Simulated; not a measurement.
BNH₄: several calculations on one system

**1. Relaxation**

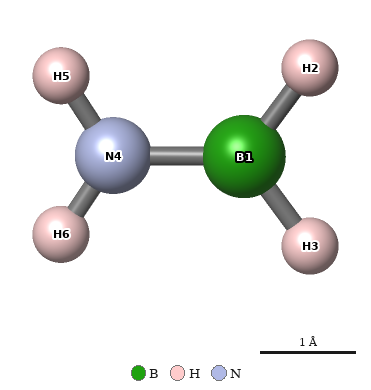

Starting structure of BNH$_{4}$. Style: ball-and-stick. Shown at a tilt.

The run was meant to prepare an end point of a later path (reaction) calculation, from a guessed geometry; whether the relaxed structure still is that end point isn't judged here.

The calculation used an electronic-structure code, RKS CAM-B3LYP-D4/def2-SVPD.

Input
```yaml
crystal:
  periodic: [false, false, false]
  atoms:
    - { symbol: B, position_ang: [0.105856, -0.000986, 0.060009] }
    - { symbol: H, position_ang: [0.288793, -0.460777, 1.129413] }
    - { symbol: H, position_ang: [1.12326, 0.461915, -0.312903] }
    - { symbol: "N", position_ang: [-1.088485, -0.001792, -0.629816] }
    - { symbol: H, position_ang: [-1.936519, -0.407392, -0.259556] }
    - { symbol: H, position_ang: [-1.194806, 0.409031, -1.547047] }
basis:
  gaussian: { orbitals: def2-SVPD }
hamiltonian:
  xc: cam_b3lyp
  dispersion: d4
relax:
  f_tol: 0.03
  max_steps: 50
```

Command:
```bash
dft run input.yaml --threads 2 --pin off --max-ram 3072MiB --backend cpu --events-out ev --progress --plain --runs-dir out
```

> What does the optimiser find from here?

After 3 accepted moves (4 points after the start) the energy has fallen by 0.132 eV. The largest force component goes from 0.92 to 0.0072 eV/Å. The line search rejected the trial step at point 3 of the run, counted from 0. The largest moves after the best rigid fit, 0.12 Å, are those of H2 and H3. By element the largest moves are H 0.12 Å, B 0.04 Å, N 0.03 Å. Near-neighbour distances that change, for instance: B1–H2 1.178 → 1.203 Å, B1–N4 1.379 → 1.387 Å. Among the angles between lasting bonds that change: H2–B1–H3 107.8° → 121.9°, H2–B1–N4 126.0° → 119.1°.

The structure at the end:

```xyz
6

B     0.1411   -0.0001    0.0814
H     0.1866   -0.5083    1.1710
H     1.1074    0.5083   -0.4236
N    -1.0602   -0.0001   -0.6122
H    -1.9089   -0.4088   -0.2465
H    -1.1679    0.4090   -1.5299
```

The end point in the same view:

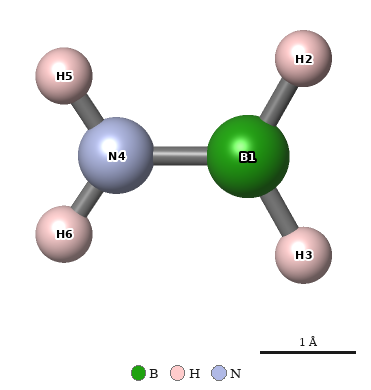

**2. Relaxation**

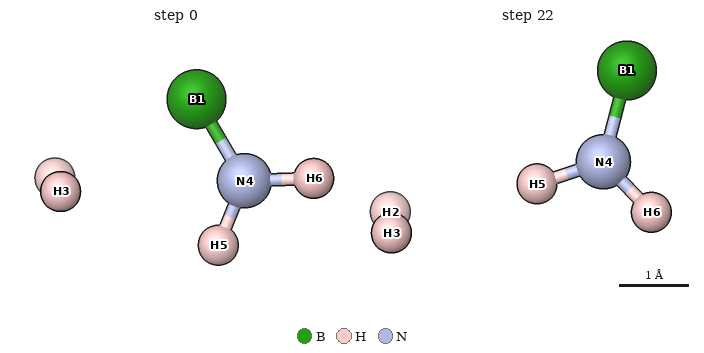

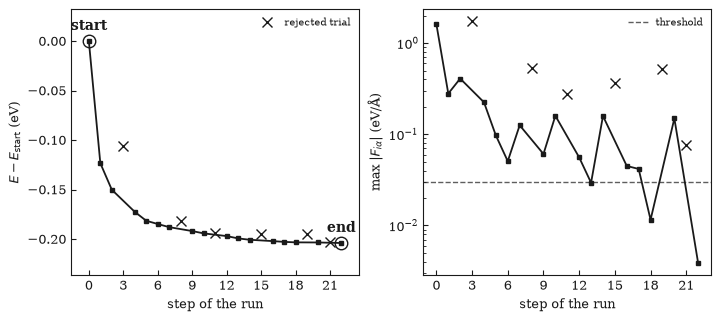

First and last geometry of a relaxation of BNH₄, with the history of the run. Style: ball-and-stick. Shown face on.

The run was meant to prepare an end point of a later path (reaction) calculation, from a guessed geometry; whether the relaxed structure still is that end point isn't judged here.

Method: RKS CAM-B3LYP-D4/def2-SVPD. (no spin polarisation; force threshold 0.03 eV/Å; at most 50 steps)

Question: Read the history and describe the run.

Answer: It converged. The atom that moves furthest after the best rigid fit is B1 (1.21 Å). Largest moves by element: B 1.21 Å, H 1.02 Å, N 0.29 Å. Among the contacts that change: H2–H3 0.717 → 0.762 Å, B1–N4 1.375 → 1.370 Å. Among the angles between lasting bonds that change: B1–N4–H5 127.0° → 122.7°, B1–N4–H6 118.7° → 122.1°. After 16 accepted moves (22 points after the start) the energy has fallen by 0.204 eV. Largest force component: 1.6 eV/Å at the start, 0.0039 eV/Å at the end. The line search rejected the trial steps at points 3, 8, 11, 15, 19, 21 of the run, counted from 0. The forces were under the threshold at step 13 (counted from 0), but the run went on from there. The run took 7.1 s on 2 threads of AMD EPYC 9R45 96-Core Processor (Zen 5), with other jobs on the host, peak memory 0.15 GiB.

Limits of the set-up: the start holds two separate molecules, 2.4 Å apart at their closest, whose relative position is a soft coordinate.

**3. Path**

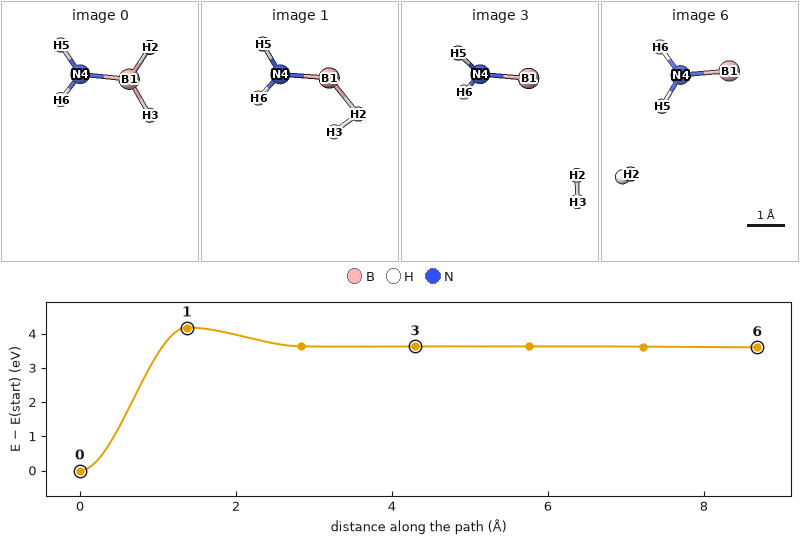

NEB run on BNH$_{4}$. Images are numbered from 0 (start) to 6 (end). A ball-and-stick model, seen at a tilt.

All numbers below come from RKS CAM-B3LYP-D4/def2-SVPD. Settings: 5 movable images; climbing image; force threshold 0.03 eV/Å; iteration limit 60; starting path through a guess of the saddle point.

Question: What happens along the path, and what is the barrier?

Answer: Breaking: B1–H2 (1.20 → 1.32 at the top → 4.03 Å), B1–H3 (1.20 → 1.66 at the top → 4.16 Å). Forming: H2–H3 (2.10 → 0.92 at the top → 0.76 Å). Forward barrier 4.18 eV, backward barrier 0.58 eV, with image 1 at the top; the reaction energy is +3.60 eV. The band is converged. At the top, the vibrational analysis gives one imaginary mode (880i cm⁻¹), as a transition state must have.

Cost: 59 s on 2 threads of AMD EPYC 9R45 96-Core Processor (Zen 5) (shared host), peak memory 0.17 GiB.
